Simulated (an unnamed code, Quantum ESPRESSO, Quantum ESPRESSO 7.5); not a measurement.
**Complex bands of MgSe, rock salt type, lattice constant set to 5.427 Å**

Aim: how fast states decay in the gap of MgSe, rock salt type, lattice constant set to 5.427 Å.

Main program and level: Quantum ESPRESSO 7.5; plane-wave DFT, LDA, GBRV ultrasoft pseudopotentials (cross-check by the unnamed code with PAW datasets).

The structure was built from a prototype and need not be the compound's stable phase.

## (1) Set-up

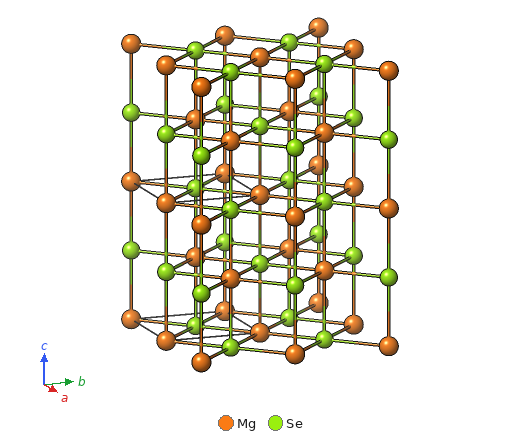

The cell as given, from the side, with the c axis up (magnesium orange, selenium green). 2×2×2 cells are drawn. Some periodic images of atoms are drawn too.

## (2) SCF with pw.x

pwcond needs a cell whose third axis lies along the current and stands perpendicular to the other two.

scf.in

```
&control
  prefix = 'scf'
  outdir = './out'
  pseudo_dir = './pseudo'
  calculation = 'scf'
  tprnfor = .true.
/
&system
  ibrav = 0
  nat = 4
  ntyp = 2
  ecutwfc = 40
  ecutrho = 200
  occupations = 'fixed'
  nbnd = 20
/
&electrons
  conv_thr = 1e-09
  mixing_beta = 0.6
  electron_maxstep = 120
/
ATOMIC_SPECIES
  Mg  24.3050  mg_lda_v1.4.uspp.F.UPF
  Se  78.9710  se_lda_v1.uspp.F.UPF
CELL_PARAMETERS angstrom
  3.83746850149939 0.00000000000000 0.00000000000000
  0.00000000000000 3.83746850149939 0.00000000000000
  0.00000000000000 0.00000000000000 5.42700000000000
ATOMIC_POSITIONS crystal
  Mg  0.000000000000 0.000000000000 0.000000000000
  Se  0.500000000000 0.500000000000 0.000000000000
  Mg  0.500000000000 0.500000000000 0.500000000000
  Se  0.000000000000 0.000000000000 0.500000000000
K_POINTS automatic
  6 6 6 0 0 0
```

Command:

```console
$ OMP_NUM_THREADS=1 mpirun -n 2 pw.x -nk 2 -in scf.in > scf.out
```

The log of the run:

```text
Program PWSCF v.7.5 starts
[citation notice left out]

     Parallel version (MPI & OpenMP), running on       2 processor cores
     Number of MPI processes:                 2
     Threads/MPI process:                     1

     MPI processes distributed on     1 nodes
[...]
Current dimensions of program PWSCF are:
     Max number of different atomic species (ntypx) = 10
     Max number of k-points (npk) =  40000
     Max angular momentum in pseudopotentials (lmaxx) =  4
     Found identity + ( -0.5000 -0.5000 -0.5000) symmetry
     This is a supercell, fractional translations are disabled
     Message from routine setup:
     using ibrav=0 with symmetry is DISCOURAGED, use correct ibrav instead

     K-points division:     npool     =       2
     Subspace diagonalization in iterative solution of the eigenvalue problem:
     a serial algorithm will be used

     G-vector sticks info
     --------------------
     sticks:   dense  smooth     PW     G-vecs:    dense   smooth      PW
     Sum         845     673    213                25787    18529    3059

     Using Slab Decomposition

     bravais-lattice index     =            0
     lattice parameter (alat)  =       7.2518  a.u.
     unit-cell volume          =     539.3194 (a.u.)^3
     number of atoms/cell      =            4
     number of atomic types    =            2
     number of electrons       =        32.00
     number of Kohn-Sham states=           20
     kinetic-energy cutoff     =      40.0000  Ry
     charge density cutoff     =     200.0000  Ry
     scf convergence threshold =      1.0E-09
     mixing beta               =       0.6000
     number of iterations used =            8  plain     mixing
     Exchange-correlation= SLA  PZ   NOGX NOGC
                           (   1   1   0   0   0   0   0)

     celldm(1)=   7.251764  celldm(2)=   0.000000  celldm(3)=   0.000000
     celldm(4)=   0.000000  celldm(5)=   0.000000  celldm(6)=   0.000000

     crystal axes: (cart. coord. in units of alat)
               a(1) = (   1.000000   0.000000   0.000000 )
               a(2) = (   0.000000   1.000000   0.000000 )
               a(3) = (   0.000000   0.000000   1.414214 )

     reciprocal axes: (cart. coord. in units 2 pi/alat)
               b(1) = (  1.000000  0.000000  0.000000 )
               b(2) = (  0.000000  1.000000  0.000000 )
               b(3) = (  0.000000  0.000000  0.707107 )

     PseudoPot. # 1 for Mg read from file:
     ./pseudo/mg_lda_v1.4.uspp.F.UPF
     Pseudo is Ultrasoft, Zval = 10.0
     Generated by new atomic code, or converted to UPF format
     Using radial grid of  821 points,  7 beta functions with:
                l(1) =   0
                l(2) =   0
                l(3) =   0
                l(4) =   1
                l(5) =   1
                l(6) =   2
                l(7) =   2
     Q(r) pseudized with  8 coefficients,  rinner =    1.200   1.200   1.200
                                                       1.200   1.200

     PseudoPot. # 2 for Se read from file:
     ./pseudo/se_lda_v1.uspp.F.UPF
     Pseudo is Ultrasoft + core correction, Zval =  6.0
     Generated by new atomic code, or converted to UPF format
     Using radial grid of  877 points,  6 beta functions with:
                l(1) =   0
                l(2) =   0
                l(3) =   1
                l(4) =   1
                l(5) =   2
                l(6) =   2
     Q(r) pseudized with  8 coefficients,  rinner =    1.300   1.300   1.300
                                                       1.300   1.300

     atomic species   valence    mass     pseudopotential
     Mg               10.00    24.30500     Mg( 1.00)
     Se                6.00    78.97100     Se( 1.00)

     16 Sym. Ops., with inversion, found

   Cartesian axes

     site n.     atom                  positions (alat units)
         1        Mg     tau(   1) = (   0.0000000   0.0000000   0.0000000  )
         2        Se     tau(   2) = (   0.5000000   0.5000000   0.0000000  )
         3        Mg     tau(   3) = (   0.5000000   0.5000000   0.7071068  )
         4        Se     tau(   4) = (   0.0000000   0.0000000   0.7071068  )

     number of k points=    40
                       cart. coord. in units 2pi/alat
        k(    1) = (   0.0000000   0.0000000   0.0000000), wk =   0.0092593
        k(    2) = (   0.0000000   0.0000000   0.1178511), wk =   0.0185185
        k(    3) = (   0.0000000   0.0000000   0.2357023), wk =   0.0185185
        k(    4) = (   0.0000000   0.0000000  -0.3535534), wk =   0.0092593
        k(    5) = (   0.0000000   0.1666667   0.0000000), wk =   0.0370370
        k(    6) = (   0.0000000   0.1666667   0.1178511), wk =   0.0740741
        k(    7) = (   0.0000000   0.1666667   0.2357023), wk =   0.0740741
        k(    8) = (   0.0000000   0.1666667  -0.3535534), wk =   0.0370370
        k(    9) = (   0.0000000   0.3333333   0.0000000), wk =   0.0370370
        k(   10) = (   0.0000000   0.3333333   0.1178511), wk =   0.0740741
[...]
k(   40) = (  -0.5000000  -0.5000000  -0.3535534), wk =   0.0092593

     Dense  grid:    25787 G-vectors     FFT dimensions: (  36,  36,  48)

     Smooth grid:    18529 G-vectors     FFT dimensions: (  30,  30,  45)

     Estimated max dynamical RAM per process >      77.44 MB

     Estimated total dynamical RAM >     148.59 MB

     Initial potential from superposition of free atoms

     starting charge      31.3995, renormalised to      32.0000
     Starting wfcs are   18 randomized atomic wfcs +    2 random wfcs

     total cpu time spent up to now is        1.6 secs

     per-process dynamical memory:    40.0 Mb

     Self-consistent Calculation

     iteration #  1     ecut=    40.00 Ry     beta= 0.60
     Davidson diagonalization with overlap
     ethr =  1.00E-02,  avg # of iterations =  5.5

     Threshold (ethr) on eigenvalues was too large:
     Diagonalizing with lowered threshold

     Davidson diagonalization with overlap
     ethr =  9.29E-04,  avg # of iterations =  1.3

     total cpu time spent up to now is        4.4 secs

     total energy              =    -336.81309778 Ry
     estimated scf accuracy    <       0.29469198 Ry

     iteration #  2     ecut=    40.00 Ry     beta= 0.60
[...]
total energy              =    -336.87764931 Ry
     estimated scf accuracy    <       0.01575172 Ry

     iteration #  3     ecut=    40.00 Ry     beta= 0.60
[...]
total energy              =    -336.87911932 Ry
     estimated scf accuracy    <       0.00123584 Ry

     iteration #  4     ecut=    40.00 Ry     beta= 0.60
[...]
total energy              =    -336.87917214 Ry
     estimated scf accuracy    <       0.00003293 Ry

     iteration #  5     ecut=    40.00 Ry     beta= 0.60
[...]
total energy              =    -336.87918466 Ry
     estimated scf accuracy    <       0.00000090 Ry

     iteration #  6     ecut=    40.00 Ry     beta= 0.60
[...]
total energy              =    -336.87918507 Ry
     estimated scf accuracy    <       0.00000004 Ry

     iteration #  7     ecut=    40.00 Ry     beta= 0.60
[...]
End of self-consistent calculation

          k = 0.0000 0.0000 0.0000 (  2301 PWs)   bands (ev):

   -68.4727 -68.4725 -35.9057 -35.9037 -35.9037 -35.9023 -35.9023 -35.9022
    -6.9582  -5.4833   1.7573   4.2864   4.2864   6.1122   6.1127   6.1127
     7.7837   8.5758   9.9684  13.4806

          k = 0.0000 0.0000 0.1179 (  2309 PWs)   bands (ev):

   -68.4727 -68.4725 -35.9055 -35.9036 -35.9036 -35.9025 -35.9024 -35.9024
    -6.8766  -5.6060   1.9477   4.3773   4.3773   5.4342   5.9391   5.9391
     8.0744   9.3552  10.1003  12.9419

          k = 0.0000 0.0000 0.2357 (  2312 PWs)   bands (ev):

   -68.4727 -68.4726 -35.9048 -35.9034 -35.9034 -35.9031 -35.9026 -35.9026
    -6.6441  -5.9179   2.4843   4.3206   4.6407   4.6407   5.5217   5.5217
     8.9007  10.4929  10.5132  11.9919

          k = 0.0000 0.0000-0.3536 (  2348 PWs)   bands (ev):

   -68.4726 -68.4726 -35.9040 -35.9040 -35.9030 -35.9030 -35.9030 -35.9030
    -6.3002  -6.3002   3.2983   3.2983   5.0452   5.0452   5.0452   5.0452
    10.0726  10.0726  11.1348  11.1348

          k = 0.0000 0.1667 0.0000 (  2315 PWs)   bands (ev):

   -68.4727 -68.4725 -35.9054 -35.9041 -35.9036 -35.9029 -35.9024 -35.9023
    -6.7974  -5.4723   1.9795   3.3234   4.4490   4.7840   5.7492   6.0862
     8.5417   9.7694  11.1104  12.9590

          k = 0.0000 0.1667 0.1179 (  2316 PWs)   bands (ev):

   -68.4727 -68.4725 -35.9053 -35.9039 -35.9035 -35.9032 -35.9024 -35.9024
    -6.7209  -5.5763   2.0085   3.5986   4.2258   4.5340   5.9393   5.9397
     8.7858   9.9051  11.2245  13.1998

[...]
highest occupied, lowest unoccupied level (ev):     6.1127    7.7837

!    total energy              =    -336.87918510 Ry
     estimated scf accuracy    <          9.1E-11 Ry

     The total energy is the sum of the following terms:
     one-electron contribution =    -202.33772523 Ry
     hartree contribution      =     104.28976178 Ry
     xc contribution           =     -91.72850101 Ry
     ewald contribution        =    -147.10272064 Ry

     convergence has been achieved in   7 iterations

     Forces acting on atoms (cartesian axes, Ry/au):

     atom    1 type  1   force =     0.00000000    0.00000000    0.00000000
     atom    2 type  2   force =     0.00000000    0.00000000    0.00000000
     atom    3 type  1   force =     0.00000000    0.00000000    0.00000000
     atom    4 type  2   force =     0.00000000    0.00000000    0.00000000

     Total force =     0.000000     Total SCF correction =     0.000000

[...]
=------------------------------------------------------------------------------=
   JOB DONE.
=------------------------------------------------------------------------------=
```

Run time: 13 s. Hardware: 2 MPI ranks of Intel Xeon Platinum 8488C (Sapphire Rapids), shared host; peak memory 0.17 GiB.

Read from the output:

* free energy: -4583.4748 eV
* valence top, on the run's zero: 6.113 eV
* conduction bottom, on the run's zero: 7.784 eV
* gap by band count: 1.671 eV

The program's own clock; routines nest. Time by routine:

```
     routine  wall time (s)  calls
       PWSCF          12.67      1
   electrons          10.73      1
     c_bands           8.19      8
     cegterg            6.7    160
       h_psi           5.02    801
        fftw           4.01  20780
    vloc_psi           3.94    801
    sum_band           1.89      8
    init_run           1.36      1
      calbec            0.8   1041
        newd           0.68      8
      hinit0           0.67      1
h_psi:calbec           0.56    801
  add_vuspsi           0.46    801
```

The run needed 7 iterations to bring the estimated error under 1e-09 Ry.

(Part 1 of 4 ends here.)

[Logs are printed without paths, hosts, clocks, repeated set-up lines and the standing remarks that a program may print on its own settings, such as how far it seeks lower states.]

[Hosts, paths, dates, database ids (printed as entryN), source tags and the programs' standing remarks are cut or masked in the printed files.]

[Maps of the electrostatic potential energy from the unnamed code leave out the sawtooth potential of an applied field or a dipole correction, so their vacuum need not be flat; planar profiles and work functions include it.]
